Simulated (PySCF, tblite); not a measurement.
# C6H12FGeN: geometry, infrared bands and NMR shifts

Aim: predict the infrared bands and NMR shifts of C6H12FGeN (`CC[C@@H](F)[C@@H](C)[GeH2][C]#N`).

Computed with tblite 0.8.0 and PySCF 2.14.0, with density-fitted response routines of our own, on a single molecule in the gas phase. Atoms count from 0, in the outputs and in this text.

## Step 1: The molecule as given

21 atoms, charge 0, multiplicity 1; geometry from: force field or distance geometry start.

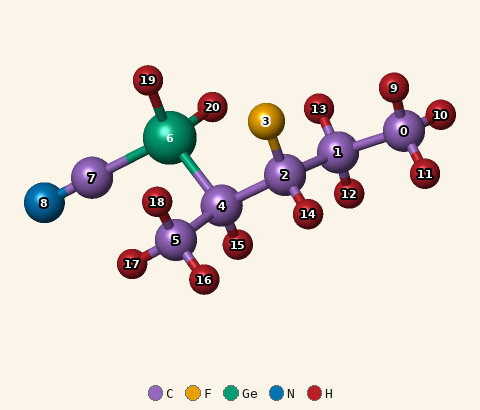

The starting geometry (carbon purple, fluorine amber, germanium teal, nitrogen blue, hydrogen red), atoms numbered.

## Step 2: Relaxing the molecule with GFN2-xTB

What the job is given:

```
{"job": {"kind": "relax", "xc": "GFN2-xTB", "basis": "xTB"}, "charge": 0, "multiplicity": 1}
C      2.964000     0.922900     0.037800
C      1.438700     0.947100    -0.184900
C      0.821000    -0.422000     0.165900
F      0.964400    -0.678400     1.505700
C     -0.682300    -0.485900    -0.218900
C     -1.210400    -1.918800    -0.119300
Ge    -1.783600     0.698200     0.887500
C     -3.600200     0.529700     0.406400
N     -4.714100     0.417000     0.104000
H      3.190400     0.701600     1.104600
H      3.374600     1.918600    -0.219000
H      3.426200     0.158500    -0.611500
H      1.235000     1.199900    -1.227700
H      1.011500     1.735900     0.463500
H      1.354200    -1.193300    -0.406900
H     -0.801000    -0.158000    -1.270900
H     -0.614800    -2.591600    -0.768000
H     -2.266700    -1.969400    -0.444200
H     -1.138300    -2.277800     0.937300
H     -1.610200     0.302800     2.386800
H     -1.367400     2.180000     0.699400
```

Launch:

```
$ OMP_NUM_THREADS=1 python probes_run.py task.json out
```

The driver reads the jobs from task.json and runs them one after another.

The program printed:

```text
step      E/eV     max force
  0    -775.23813    2.239
  1    -775.24066    6.464
  2    -775.40556    0.596
  3    -775.42132    0.397
  4    -775.43320    0.189
  5    -775.43976    0.223
  6    -775.44876    0.268
  7    -775.45515    0.235
  8    -775.46129    0.191
  9    -775.46521    0.165
 10    -775.46740    0.085
 11    -775.46872    0.085
 12    -775.46991    0.088
 13    -775.47091    0.103
 14    -775.47168    0.071
 15    -775.47222    0.058
 16    -775.47265    0.048
 17    -775.47311    0.063
 18    -775.47369    0.068
 19    -775.47439    0.077
 20    -775.47520    0.081
 21    -775.47601    0.066
 22    -775.47677    0.088
 23    -775.47749    0.090
 24    -775.47817    0.081
 25    -775.47879    0.071
 26    -775.47934    0.063
 27    -775.47983    0.056
 28    -775.48027    0.055
 29    -775.48067    0.056
 30    -775.48103    0.052
 31    -775.48137    0.047
 32    -775.48176    0.048
 33    -775.48223    0.056
 34    -775.48277    0.059
 35    -775.48332    0.050
 36    -775.48379    0.045
 37    -775.48417    0.046
 38    -775.48448    0.045
 39    -775.48474    0.042
 40    -775.48499    0.045
 41    -775.48522    0.046
 42    -775.48545    0.042
 43    -775.48566    0.033
 44    -775.48586    0.034
 45    -775.48606    0.033
 46    -775.48627    0.040
 47    -775.48652    0.037
 48    -775.48676    0.037
 49    -775.48697    0.031
 50    -775.48713    0.034
 51    -775.48731    0.041
 52    -775.48754    0.045
 53    -775.48780    0.047
 54    -775.48806    0.034
 55    -775.48831    0.044
 56    -775.48860    0.050
 57    -775.48894    0.052
 58    -775.48926    0.048
 59    -775.48951    0.032
 60    -775.48973    0.040
 61    -775.49002    0.054
 62    -775.49051    0.056
 63    -775.49122    0.065
 64    -775.49201    0.054
 65    -775.49271    0.061
 66    -775.49321    0.077
 67    -775.49371    0.068
 68    -775.49428    0.048
 69    -775.49546    0.060
 70    -775.49580    0.066
 71    -775.49633    0.045
 72    -775.49694    0.049
 73    -775.49739    0.055
 74    -775.49791    0.050
 75    -775.49831    0.040
 76    -775.49868    0.036
 77    -775.49905    0.045
 78    -775.49939    0.055
 79    -775.49969    0.050
 80    -775.49996    0.040
 81    -775.50034    0.042
 82    -775.50061    0.057
 83    -775.50116    0.062
 84    -775.50155    0.050
 85    -775.50193    0.040
 86    -775.50233    0.050
 87    -775.50291    0.060
 88    -775.50354    0.056
 89    -775.50409    0.054
 90    -775.50451    0.049
 91    -775.50486    0.061
 92    -775.50524    0.059
 93    -775.50560    0.035
 94    -775.50577    0.030
 95    -775.50599    0.033
 96    -775.50630    0.041
 97    -775.50682    0.064
 98    -775.50743    0.067
 99    -775.50795    0.043
100    -775.50825    0.038
101    -775.50847    0.037
102    -775.50874    0.045
103    -775.50905    0.092
104    -775.50919    0.201
105    -775.50952    0.024
106    -775.50964    0.038
107    -775.50978    0.042
108    -775.50994    0.036
109    -775.51013    0.034
110    -775.51034    0.031
111    -775.51055    0.031
112    -775.51077    0.037
113    -775.51098    0.041
114    -775.51121    0.036
115    -775.51144    0.043
116    -775.51166    0.033
117    -775.51181    0.041
118    -775.51193    0.030
119    -775.51210    0.032
120    -775.51232    0.033
121    -775.51255    0.032
122    -775.51271    0.025
123    -775.51281    0.021
124    -775.51292    0.021
125    -775.51304    0.025
126    -775.51315    0.026
127    -775.51321    0.022
128    -775.51327    0.016
129    -775.51333    0.016
130    -775.51340    0.025
131    -775.51347    0.024
132    -775.51355    0.031
133    -775.51364    0.029
134    -775.51377    0.026
135    -775.51393    0.036
136    -775.51407    0.031
137    -775.51421    0.033
138    -775.51432    0.031
139    -775.51443    0.027
140    -775.51450    0.018
141    -775.51455    0.037
142    -775.51459    0.020
143    -775.51463    0.014
144    -775.51466    0.016
145    -775.51467    0.012
146    -775.51469    0.008
```

The steps of the relaxation: (not every step is listed)

| step | energy from step 0 (eV) | largest force (eV/Å) |
| --- | --- | --- |
| 0 | 0.0000 | 2.2386 |
| 1 | -0.0025 | 6.4642 |
| 2 | -0.1674 | 0.5963 |
| 3 | -0.1832 | 0.3970 |
| 4 | -0.1951 | 0.1887 |
| 5 | -0.2016 | 0.2225 |
| 6 | -0.2106 | 0.2681 |
| 7 | -0.2170 | 0.2349 |
| 8 | -0.2232 | 0.1914 |
| 21 | -0.2379 | 0.0660 |
| 34 | -0.2446 | 0.0589 |
| 47 | -0.2484 | 0.0371 |
| 60 | -0.2516 | 0.0404 |
| 73 | -0.2593 | 0.0555 |
| 86 | -0.2642 | 0.0497 |
| 99 | -0.2698 | 0.0427 |
| 112 | -0.2726 | 0.0367 |
| 125 | -0.2749 | 0.0253 |
| 138 | -0.2762 | 0.0312 |
| 141 | -0.2764 | 0.0374 |
| 142 | -0.2765 | 0.0198 |
| 143 | -0.2765 | 0.0142 |
| 144 | -0.2765 | 0.0162 |
| 145 | -0.2765 | 0.0122 |
| 146 | -0.2766 | 0.0082 |

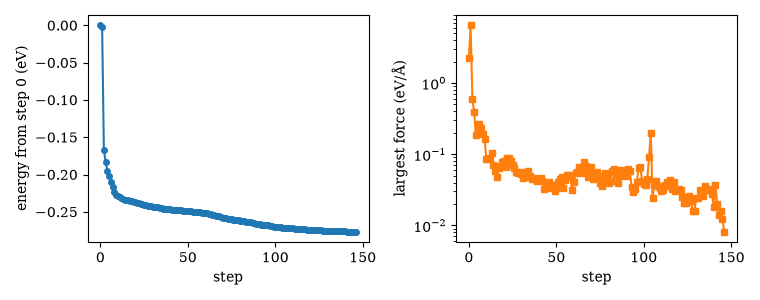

Energy and force, step by step.

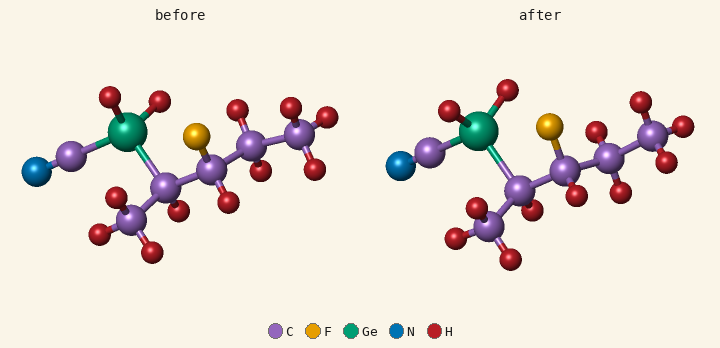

The geometry before (left) and after (right).

Distances of close pairs at the start and the end, largest changes first:

| bond | before (Å) | after (Å) | change (Å) |
| --- | --- | --- | --- |
| Ge6–H19 | 1.560 | 1.497 | -0.064 |
| Ge6–H20 | 1.551 | 1.501 | -0.050 |
| C4–Ge6 | 1.959 | 2.000 | +0.041 |
| Ge6–C7 | 1.887 | 1.922 | +0.035 |
| C2–F3 | 1.372 | 1.402 | +0.031 |
| C2–C4 | 1.553 | 1.524 | -0.029 |
| C5–H18 | 1.118 | 1.089 | -0.029 |
| C0–H9 | 1.113 | 1.087 | -0.026 |

The final coordinates are the input of the step that follows.

## Step 3: Infrared spectrum with GFN2-xTB

What the job is given:

```
{"job": {"kind": "ir", "xc": "GFN2-xTB", "basis": "xTB"}, "charge": 0, "multiplicity": 1}
C      2.905011     0.994434     0.036664
C      1.465245     0.848277    -0.441394
C      0.777151    -0.356271     0.183669
F      0.799800    -0.202873     1.577275
C     -0.688038    -0.494452    -0.212156
C     -1.144999    -1.949162    -0.221270
Ge    -1.738879     0.545510     1.134968
C     -3.525094     0.741616     0.454172
N     -4.588124     0.847272     0.041911
H      2.933719     1.092918     1.118914
H      3.362086     1.876672    -0.403440
H      3.492232     0.123446    -0.246899
H      1.440306     0.728565    -1.526019
H      0.895983     1.745080    -0.181047
H      1.345073    -1.274048    -0.012213
H     -0.827931    -0.072140    -1.210621
H     -0.594063    -2.525539    -0.963813
H     -2.207046    -2.011509    -0.457746
H     -0.985376    -2.401899     0.756517
H     -1.888976    -0.180299     2.435172
H     -1.237001     1.941347     1.364913
```

The program printed:

```text
mode    cm-1     km/mol
  1      36.0      2.98
  2      57.0      1.48
  3      67.5      6.89
  4      87.5      1.47
  5     161.3      2.54
  6     179.1      4.40
  7     216.0      1.03
  8     224.5      2.98
  9     239.6      1.68
 10     259.3      8.90
 11     283.0      4.40
 12     322.4      4.27
 13     365.2      5.45
 14     426.7     27.66
 15     468.9     30.77
 16     498.2     31.07
 17     520.3      4.42
 18     625.7     49.62
 19     658.9     57.75
 20     691.3    163.44
 21     797.7     10.08
 22     806.7    141.00
 23     890.4     27.28
 24     940.4     72.73
 25     981.7     15.85
 26    1007.1     11.72
 27    1058.1      1.59
 28    1067.2      4.99
 29    1102.2      4.07
 30    1124.1      7.97
 31    1151.2      1.01
 32    1188.4      7.83
 33    1243.9      0.90
 34    1255.1      3.06
 35    1284.6      7.92
 36    1311.0      2.65
 37    1345.4      5.50
 38    1414.2      3.69
 39    1416.2      2.08
 40    1465.6      0.70
 41    1491.6      3.62
 42    1497.8      3.70
 43    1499.5      4.39
 44    1500.1      4.51
 45    1978.6    233.65
 46    2049.5    392.08
 47    2336.7     44.08
 48    2911.2     37.27
 49    2938.6     30.29
 50    2961.9     42.04
 51    2986.8     26.83
 52    3003.7     42.04
 53    3007.3     41.40
 54    3014.8     17.15
 55    3033.8     41.11
 56    3046.7     33.76
 57    3050.4     18.66
```

The strongest bands and the atoms that carry them (share of the mass-weighted mode):

| cm⁻¹ | km/mol | atoms |
| --- | --- | --- |
| 626 | 49.6 | C4 35 %, H19 23 %, F3 10 % |
| 659 | 57.8 | H20 67 % |
| 691 | 163.4 | H19 57 %, H20 21 %, C4 11 % |
| 807 | 141.0 | H19 44 %, H20 43 % |
| 940 | 72.7 | C2 34 %, F3 16 % |
| 1979 | 233.7 | H20 75 %, H19 24 % |
| 2050 | 392.1 | H19 75 %, H20 23 % |
| 2337 | 44.1 | C7 57 %, N8 43 % |

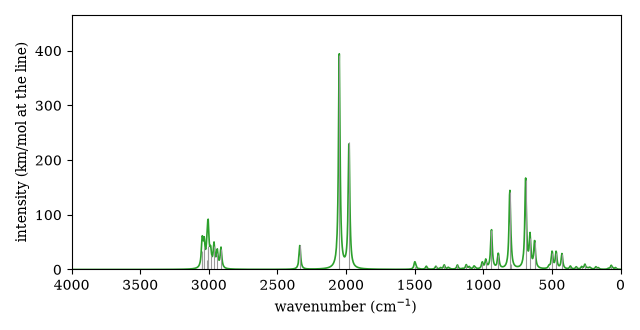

The infrared spectrum from these modes, unscaled. Lines are broadened to a width of 14 cm⁻¹ (Lorentzian).

## Step 4: NMR shieldings: PBE0/pcSseg-1

Same as in step 3 but for these lines:

```diff
@@ -1,2 +1,2 @@
-{"job": {"kind": "ir", "xc": "GFN2-xTB", "basis": "xTB"}, "charge": 0, "multiplicity": 1}
+{"job": {"kind": "nmr", "xc": "PBE0", "basis": "pcSseg-1"}, "charge": 0, "multiplicity": 1}
 C      2.905011     0.994434     0.036664
```

Method: GIAO PBE0/pcSseg-1 NMR shielding, non-relativistic, gas phase.

The program printed:

```text
coarse grid: 78584 points
cycle   1  E = -2466.3475784574  dE =  1.591e-01  |g| = 1.066e+00  |ddm| = 4.090e+00
cycle   2  E = -2466.1793562553  dE =  1.682e-01  |g| = 1.387e+00  |ddm| = 1.410e+00
cycle   3  E = -2466.4446615022  dE = -2.653e-01  |g| = 4.011e-01  |ddm| = 9.844e-01
cycle   4  E = -2466.4770336722  dE = -3.237e-02  |g| = 9.913e-02  |ddm| = 2.504e-01
cycle   5  E = -2466.4787138085  dE = -1.680e-03  |g| = 2.788e-02  |ddm| = 6.347e-02
cycle   6  E = -2466.4788307434  dE = -1.169e-04  |g| = 5.240e-03  |ddm| = 1.993e-02
cycle   7  E = -2466.4788348996  dE = -4.156e-06  |g| = 1.166e-03  |ddm| = 4.992e-03
final grid: 167352 points
cycle   8  E = -2466.4788415003  dE =  4.626e-08  |g| = 1.409e-03  |ddm| = 3.292e-03
cycle   9  E = -2466.4788410889  dE =  4.115e-07  |g| = 1.982e-03  |ddm| = 2.814e-03
cycle  10  E = -2466.4788419493  dE = -8.604e-07  |g| = 2.185e-04  |ddm| = 1.640e-03
cycle  11  E = -2466.4788419583  dE = -8.942e-09  |g| = 8.474e-05  |ddm| = 1.779e-04
cycle  12  E = -2466.4788419597  dE = -1.482e-09  |g| = 1.254e-05  |ddm| = 5.070e-05
cycle  13  E = -2466.4788419598  dE = -2.410e-11  |g| = 3.896e-06  |ddm| = 1.035e-05
converged SCF energy = -2466.4788419598

GIAO shielding tensors (ppm)
atom      isotropic    diamagn.    paramagn.     s11        s22        s33       span
  0 C      174.506     244.837     -70.331    161.724    173.371    188.423     26.699
  1 C      152.756     249.804     -97.048    135.348    153.389    169.530     34.182
  2 C       82.375     247.907    -165.532     54.029     77.179    115.917     61.888
  3 F      374.016     478.470    -104.454    306.685    383.652    431.711    125.026
  4 C      147.542     250.636    -103.095    120.509    148.833    173.282     52.773
  5 C      167.797     246.721     -78.924    152.022    165.788    185.581     33.559
  6 Ge    1537.890    2755.797   -1217.906   1459.718   1519.051   1634.902    175.184
  7 C       63.613     263.064    -199.451    -52.598    -48.660    292.098    344.696
  8 N      -95.346     337.817    -433.163   -299.687   -293.613    307.261    606.948
  9 H       30.248      29.060       1.188     24.977     30.140     35.628     10.651
 10 H       30.557      27.084       3.473     25.634     27.713     38.324     12.691
 11 H       30.814      28.548       2.266     26.276     28.554     37.612     11.336
 12 H       30.375      32.623      -2.247     24.867     30.902     35.358     10.491
 13 H       29.854      33.110      -3.256     24.461     31.620     33.482      9.021
 14 H       27.333      34.020      -6.686     24.656     27.479     29.865      5.209
 15 H       29.917      34.409      -4.491     26.221     29.468     34.062      7.841
 16 H       30.224      30.319      -0.094     25.254     27.576     37.842     12.588
 17 H       30.009      29.895       0.114     24.182     29.184     36.661     12.478
 18 H       30.103      30.540      -0.438     26.087     28.470     35.752      9.665
 19 H       27.541      28.957      -1.416     20.483     23.578     38.561     18.078
 20 H       27.258      29.182      -1.924     19.640     23.978     38.157     18.517
```

Run time: 81 s. Hardware: 1 thread of Arm Neoverse V1, shared host; peak memory 1.1 GiB.

Shifts follow as δ = σ(reference) − σ, with reference shieldings (ppm) from runs at the same level and on the same kind of geometry: ¹H TMS 31.72, ¹³C TMS 186.9, ¹⁹F CFCl3 170.9, ¹⁵N NH3 267.7, ⁷³Ge GeMe4 1331. The references are single molecules in the gas phase, so shifts against H2O, NH3, PH3, H3PO4 or CFCl3 are not on the usual liquid scales and can be off by tens of ppm. Atoms listed in one row are averaged.

| atoms | environment | σ (ppm) | δ (ppm) |
| --- | --- | --- | --- |
| C7 | nitrile carbon | 63.6 | 123.3 |
| C2 | sp3 CH bonded to F | 82.4 | 104.6 |
| C4 | sp3 CH bonded to Ge | 147.5 | 39.4 |
| C1 | sp3 CH2 | 152.8 | 34.2 |
| C5 | methyl carbon | 167.8 | 19.1 |
| C0 | methyl carbon | 174.5 | 12.4 |
| H20 | hydrogen on a germanium bonded to 2 C | 27.26 | 4.46 |
| H14 | hydrogen on an sp3 CH bonded to F | 27.33 | 4.38 |
| H19 | hydrogen on a germanium bonded to 2 C | 27.54 | 4.18 |
| H13 | hydrogen on an sp3 CH2 | 29.85 | 1.86 |
| H15 | hydrogen on an sp3 CH bonded to Ge | 29.92 | 1.80 |
| H16, H17, H18 | hydrogen on a methyl carbon | 30.11 | 1.60 |
| H12 | hydrogen on an sp3 CH2 | 30.38 | 1.34 |
| H9, H10, H11 | hydrogen on a methyl carbon | 30.54 | 1.18 |
| F3 | fluorine on an sp3 carbon | 374.0 | -203.1 |
| Ge6 | germanium bonded to 2 C, 2 H | 1538 | -207 |
| N8 | nitrile nitrogen | -95.3 | 363.1 |

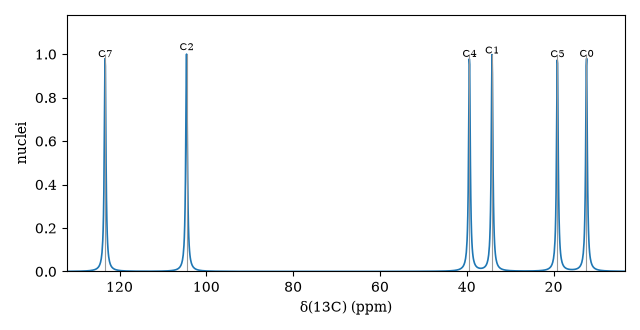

¹³C lines at the computed shifts, without couplings. Lines are broadened to a width of 0.44 ppm (Lorentzian).

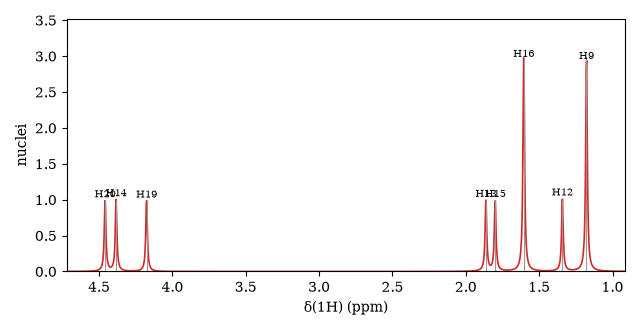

¹H lines at the computed shifts, without couplings. Lines are broadened to a width of 0.01 ppm (Lorentzian).

Charges from the same density, by scheme (e):

| atoms | Mulliken | IAO | Hirshfeld | ESP fit |
| --- | --- | --- | --- | --- |
| C0 | -0.26 | -0.42 | -0.12 | -0.30 |
| C1 | -0.25 | -0.26 | -0.07 | 0.17 |
| C2 | 0.18 | 0.18 | 0.07 | 0.03 |
| F3 | -0.35 | -0.34 | -0.09 | -0.21 |
| C4 | -0.58 | -0.33 | -0.10 | 0.14 |
| C5 | -0.20 | -0.42 | -0.12 | -0.45 |
| Ge6 | 0.54 | 0.64 | 0.37 | -0.01 |
| C7 | -0.19 | -0.14 | -0.04 | 0.27 |
| N8 | -0.24 | -0.21 | -0.22 | -0.43 |

Mulliken charges:

C0 -0.26; C1 -0.25; C2 0.18; F3 -0.35; C4 -0.58; C5 -0.20; Ge6 0.54; C7 -0.19; N8 -0.24; H9 0.13; H10 0.12; H11 0.11; H12 0.13; H13 0.13; H14 0.12; H15 0.15; H16 0.13; H17 0.14; H18 0.13; H19 0.04; H20 0.03

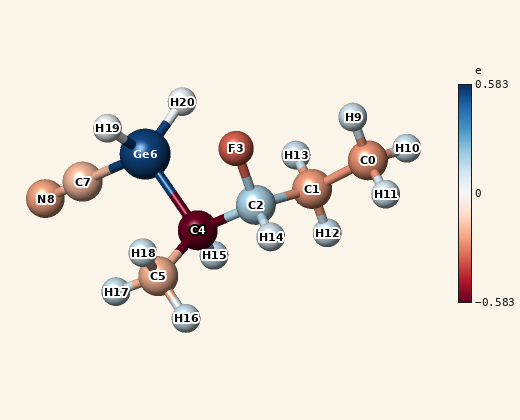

Mulliken charges, as colours on the atoms.

Mayer bond orders: C0–C1 1.06, C1–C2 1.00, C2–F3 0.81, C2–C4 0.95, C4–C5 1.02, C4–Ge6 0.89, Ge6–C7 0.76, C7–N8 2.97.

## Step 5: Outcome

| quantity | value |
| --- | --- |
| strongest single infrared mode (GFN2-xTB) | 2050 cm⁻¹, 392 km/mol |
| zero-point energy (GFN2-xTB) | 102.3 kcal/mol |
| ¹³C shifts against TMS (PBE0/pcSseg-1) | 123.3, 104.6, 39.4, 34.2, 19.1, 12.4 ppm |
| ¹H shifts against TMS (PBE0/pcSseg-1, means over atoms taken as alike) | 4.46, 4.38, 4.18, 1.86, 1.80, 1.60, 1.34, 1.18 ppm |
| ¹⁹F shifts against CFCl3 (PBE0/pcSseg-1) | -203.1 ppm |
| ⁷³Ge shifts against GeMe4 (PBE0/pcSseg-1) | -207 ppm |
| ¹⁵N shifts against NH3 (PBE0/pcSseg-1) | 363.1 ppm |

The optimisation took 146 steps and gained 0.277 eV; among the close pairs (by a distance rule), Ge6–H19 changed most, from 1.560 to 1.497 Å. All 57 modes are real, so the xTB geometry is a minimum. The strongest single mode, at 2050 cm⁻¹, moves mainly H19. GFN2-xTB is a fitted tight-binding method: band positions and strengths are rough. Its intensities can rank the bands wrongly. C7 (nitrile carbon) lies farthest downfield among carbon, at 123.3 ppm; typical of a nitrile. At PBE0/pcSseg-1: Shielding is most anisotropic at N8 (span 607 ppm, paramagnetic term -433 ppm). Spin-orbit coupling is left out, which matters for shieldings and couplings at and beside the heavy atoms.
